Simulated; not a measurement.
# Geometry relaxation of CH4ClIn

CH4ClIn, computed with RHF/def2-SVP.

The input holds or restrains some coordinates. Figures and captions count atoms from 1; the log counts them from 0 in places.

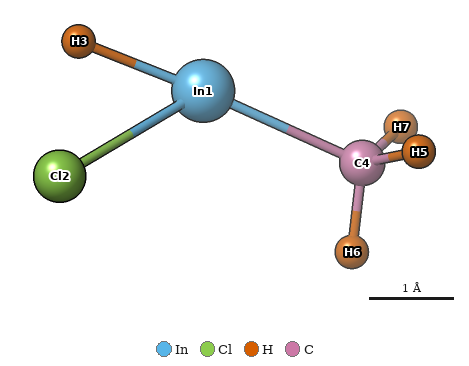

Fig. 1: The starting structure (ball-and-stick view, seen at a tilt; atoms are numbered from 1 in the order of the input). Sticks mark near contacts.

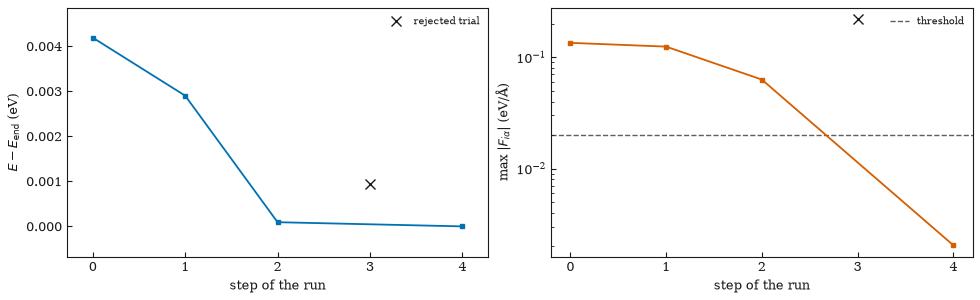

Fig. 2: Progress of the restrained relaxation, step by step (the first geometry is step 0 here and step 1 in the log).

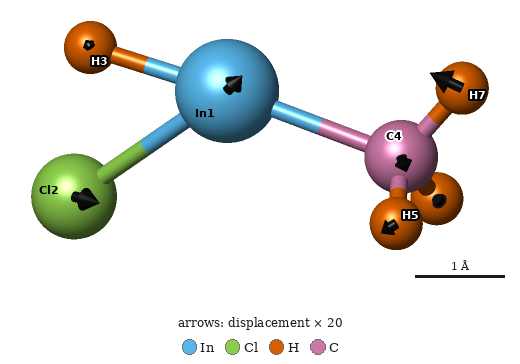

Fig. 3: The starting structure with the displacements as black arrows, magnified 20 times (ball-and-stick view, seen at a tilt). The two geometries are laid on each other by the best rigid fit. The largest move after the best rigid fit is that of H7, 0.021 Å. By element the largest moves are H 0.021 Å, Cl 0.018 Å, In 0.014 Å, C 0.010 Å. Among the contacts that change: In1–H3 1.667 → 1.678 Å. The energy falls by 0.004 eV in 4 geometry steps. The largest force component goes from 0.13 to 0.002 eV/Å. The line search rejected the trial step at point 3 (counted from 0) and went back. (Atoms are counted from 1 in the order of the input.)

The input that produced these results follows, with the program's output.

Input file
```yaml
crystal:
  periodic: [false, false, false]
  atoms:
    - { symbol: In, position_ang: [-0.672083, -0.643536, -0.366583] }
    - { symbol: Cl, position_ang: [0.497605, -2.833905, -0.656607] }
    - { symbol: H, position_ang: [-1.286904, -2.086627, -0.93087] }
    - { symbol: C, position_ang: [0.233024, 1.15779, 0.38322] }
    - { symbol: H, position_ang: [0.334004, 1.094509, 1.467518] }
    - { symbol: H, position_ang: [1.231956, 1.256737, -0.042048] }
    - { symbol: H, position_ang: [-0.337502, 2.055031, 0.145471] }
basis:
  gaussian: { orbitals: def2-SVP }
hamiltonian:
  xc: hf
output:
  forces: true
relax:
  f_tol: 0.02
  max_steps: 50
  escape_saddle: false
  constraints: [{ distance: [1, 2] }, { distance: [0, 1] }]
scf:
  lower_state_search: "off"
```

Launched with:
```bash
dft run input.yaml --threads 1 --pin off --max-ram 2560MiB --backend cpu --events-out ev --progress --plain --runs-dir out
```

Output
```
The last accepted step is kept in [file] (removed where the run ends without a failure and the disk answers)
Engine: dft, aarch64-unknown-linux-gnu
Functional definition: HF
  exchange = exact_x
  correlation = 0
these checks for a lower state are left out or cut short: stability, starts, cluster_reference, orbital_swaps, neighbouring_geometries, increment
918 factors; integrals over basis functions are off by at most 3.6e-4 eV
mean field evaluation 1: about -18737.9256 eV, gradient 2.5e1 eV
mean field evaluation 2: about -18737.9998 eV, gradient 2.5e1 eV
mean field evaluation 4: about -18740.0549 eV, gradient 2.0e0 eV
mean field evaluation 8: about -18740.0912 eV, gradient 2.3e-1 eV
mean field -18740.09191649 eV, -688.6856754403 hartree, gradient 1.8e-6 eV, S^2 0.000000; 0 other end points of the search recorded, 0 dependent functions left out
the calculation of the forces begins
reference -18740.09191649 eV, -688.6856754403 hartree; 24, 24 occupied and 54, 54 virtual orbitals, 918 factors
relax step   1: F+E_penalty+E_count = -18740.09191649 eV  Δ(F+E_penalty+E_count) = +0.000e0 eV  max|allowed force component| = 1.347e-1 eV/Å  Δτ_max = 0.0000 Å  (27 SCF iters, accepted)
  distance Cl 1 - H 2 held at 1.954000 Å   reaction = -2.7377e0 eV/Å
  distance In 0 - Cl 1 held at 2.500000 Å   reaction = +1.2277e-1 eV/Å
these checks for a lower state are left out or cut short: stability, starts, cluster_reference, orbital_swaps, neighbouring_geometries, increment
918 factors; integrals over basis functions are off by at most 3.7e-4 eV
mean field evaluation 16: about -18739.9970 eV, gradient 2.2e0 eV
mean field -18740.09320354 eV, -688.6857227389 hartree, gradient 2.0e-6 eV, S^2 0.000000; 0 other end points of the search recorded, 0 dependent functions left out
the calculation of the forces begins
reference -18740.09320354 eV, -688.6857227389 hartree; 24, 24 occupied and 54, 54 virtual orbitals, 918 factors
relax step   2: F+E_penalty+E_count = -18740.09320354 eV  Δ(F+E_penalty+E_count) = -1.287e-3 eV  max|allowed force component| = 1.246e-1 eV/Å  Δτ_max = 0.0474 Å  (27 SCF iters, accepted)
  distance Cl 1 - H 2 held at 1.954000 Å   reaction = -2.7278e0 eV/Å
  distance In 0 - Cl 1 held at 2.500000 Å   reaction = +2.7132e-1 eV/Å
these checks for a lower state are left out or cut short: stability, starts, cluster_reference, orbital_swaps, neighbouring_geometries, increment
918 factors; integrals over basis functions are off by at most 3.7e-4 eV
mean field evaluation 32: about -18740.0960 eV, gradient 1.6e-6 eV
mean field -18740.09601402 eV, -688.6858260220 hartree, gradient 2.0e-6 eV, S^2 0.000000; 0 other end points of the search recorded, 0 dependent functions left out
the calculation of the forces begins
reference -18740.09601402 eV, -688.6858260220 hartree; 24, 24 occupied and 54, 54 virtual orbitals, 918 factors
relax step   3: F+E_penalty+E_count = -18740.09601402 eV  Δ(F+E_penalty+E_count) = -2.810e-3 eV  max|allowed force component| = 6.299e-2 eV/Å  Δτ_max = 0.0253 Å  (27 SCF iters, accepted)
  distance Cl 1 - H 2 held at 1.954000 Å   reaction = -2.7355e0 eV/Å
  distance In 0 - Cl 1 held at 2.500000 Å   reaction = +2.1404e-1 eV/Å
these checks for a lower state are left out or cut short: stability, starts, cluster_reference, orbital_swaps, neighbouring_geometries, increment
918 factors; integrals over basis functions are off by at most 3.7e-4 eV
mean field -18740.09515751 eV, -688.6857945459 hartree, gradient 2.0e-6 eV, S^2 0.000000; 0 other end points of the search recorded, 0 dependent functions left out
the calculation of the forces begins
reference -18740.09515751 eV, -688.6857945459 hartree; 24, 24 occupied and 54, 54 virtual orbitals, 918 factors
relax step   4: F+E_penalty+E_count = -18740.09515751 eV  Δ(F+E_penalty+E_count) = +8.565e-4 eV  max|allowed force component| = 2.215e-1 eV/Å  Δτ_max = 0.0074 Å  (27 SCF iters, rejected (line search))
  distance Cl 1 - H 2 held at 1.954000 Å   reaction = -2.7097e0 eV/Å
  distance In 0 - Cl 1 held at 2.500000 Å   reaction = +1.6771e-1 eV/Å
these checks for a lower state are left out or cut short: stability, starts, cluster_reference, orbital_swaps, neighbouring_geometries, increment
918 factors; integrals over basis functions are off by at most 3.7e-4 eV
mean field -18740.09610674 eV, -688.6858294294 hartree, gradient 2.2e-6 eV, S^2 0.000000; 0 other end points of the search recorded, 0 dependent functions left out
the calculation of the forces begins
reference -18740.09610674 eV, -688.6858294294 hartree; 24, 24 occupied and 54, 54 virtual orbitals, 918 factors
relax step   5: F+E_penalty+E_count = -18740.09610674 eV  Δ(F+E_penalty+E_count) = -9.272e-5 eV  max|allowed force component| = 2.044e-3 eV/Å  Δτ_max = 0.0035 Å  (15 SCF iters, accepted)
  distance Cl 1 - H 2 held at 1.954000 Å   reaction = -2.7315e0 eV/Å
  distance In 0 - Cl 1 held at 2.500000 Å   reaction = +2.0797e-1 eV/Å
Total energy: -18740.09610674 eV, -688.6858294294 hartree
Atom 0 at    -0.679472    -0.632150    -0.367573 Å, force     0.097587    -0.181279    -0.024720 eV/Å
Atom 1 at     0.499453    -2.818918    -0.647185 Å, force     2.403599    -0.838294     0.426542 eV/Å
Atom 2 at    -1.289984    -2.088604    -0.934716 Å, force    -2.500803     1.021961    -0.401768 eV/Å
Atom 3 at     0.242862     1.157952     0.385414 Å, force    -0.001888    -0.002044     0.001538 eV/Å
Atom 4 at     0.336621     1.084464     1.469743 Å, force     0.000917    -0.000885     0.000314 eV/Å
Atom 5 at     1.239437     1.258307    -0.045016 Å, force     0.000633     0.000175    -0.001617 eV/Å
Atom 6 at    -0.348816     2.038947     0.139433 Å, force    -0.000044     0.000366    -0.000288 eV/Å
Dipole moment:    -0.383563     1.064579     0.189389 e Å
Checks for a lower state left out: stability, starts, cluster_reference, orbital_swaps, neighbouring_geometries, increment
```

Trajectory as extended XYZ (Å, eV, eV/Å), 5 frames, from step=1 to step=5
```
7
Properties=species:S:1:pos:R:3:forces:R:3 step=1 energy=-18740.09192
In   -0.6721   -0.6435   -0.3666    0.1056   0.0127   0.0319
Cl    0.4976   -2.8339   -0.6566    2.4380  -0.8448   0.4251
H    -1.2869   -2.0866   -0.9309   -2.5851   0.9188  -0.4436
C     0.2330    1.1578    0.3832    0.1347   0.0735   0.0563
H     0.3340    1.0945    1.4675   -0.0201  -0.0619   0.0194
H     1.2320    1.2567   -0.0420    0.0235  -0.0230  -0.0233
H    -0.3375    2.0550    0.1455   -0.0966  -0.0753  -0.0658
7
Properties=species:S:1:pos:R:3:forces:R:3 step=2 energy=-18740.09320
In   -0.6834   -0.6276   -0.3659    0.1466  -0.2953  -0.0471
Cl    0.4972   -2.8131   -0.6484    2.3729  -0.8441   0.4113
H    -1.2943   -2.0871   -0.9342   -2.4662   1.0464  -0.3786
C     0.2520    1.1515    0.3860   -0.0777   0.1246   0.0000
H     0.3386    1.0872    1.4721   -0.0133  -0.0030  -0.0208
H     1.2501    1.2719   -0.0376   -0.0485  -0.0498  -0.0198
H    -0.3600    2.0171    0.1282    0.0863   0.0212   0.0550
7
Properties=species:S:1:pos:R:3:forces:R:3 step=3 energy=-18740.09601
In   -0.6781   -0.6330   -0.3663    0.0937  -0.1934  -0.0303
Cl    0.4987   -2.8204   -0.6503    2.4057  -0.8401   0.4213
H    -1.2907   -2.0882   -0.9333   -2.5039   1.0214  -0.3968
C     0.2429    1.1564    0.3851    0.0119   0.0630   0.0137
H     0.3358    1.0871    1.4700   -0.0048  -0.0107  -0.0067
H     1.2407    1.2602   -0.0427   -0.0139  -0.0130  -0.0040
H    -0.3492    2.0379    0.1375    0.0114  -0.0271   0.0029
7
Properties=species:S:1:pos:R:3:forces:R:3 step=4 energy=-18740.09516 accepted=F
In   -0.6829   -0.6339   -0.3706    0.1546  -0.0790   0.0230
Cl    0.4998   -2.8192   -0.6456    2.3968  -0.8338   0.4286
H    -1.2905   -2.0923   -0.9364   -2.4971   1.0117  -0.4080
C     0.2449    1.1632    0.3872   -0.0667  -0.2215  -0.0513
H     0.3377    1.0839    1.4699    0.0084   0.0097   0.0401
H     1.2391    1.2587   -0.0457    0.0491   0.0184  -0.0163
H    -0.3480    2.0396    0.1411   -0.0452   0.0946  -0.0161
7
Properties=species:S:1:pos:R:3:forces:R:3 step=5 energy=-18740.09611
In   -0.6795   -0.6321   -0.3676    0.0976  -0.1813  -0.0247
Cl    0.4995   -2.8189   -0.6472    2.4036  -0.8383   0.4265
H    -1.2900   -2.0886   -0.9347   -2.5008   1.0220  -0.4018
C     0.2429    1.1580    0.3854   -0.0019  -0.0020   0.0015
H     0.3366    1.0845    1.4697    0.0009  -0.0009   0.0003
H     1.2394    1.2583   -0.0450    0.0006   0.0002  -0.0016
H    -0.3488    2.0389    0.1394    0.0000   0.0004  -0.0003
```

Summary

- outcome: converged under the restraints of the input
- total energy: −18740.0961 eV
- mean-field energy: −18740.0961 eV
- largest force (length of the vector) at the end, held atoms and coordinates included: 2.731 eV/Å
- hardware: 1 thread of Arm Neoverse V1, 24 GiB of memory available, shared host
- wall time: 8.4 s
- peak memory: 0.15 GiB
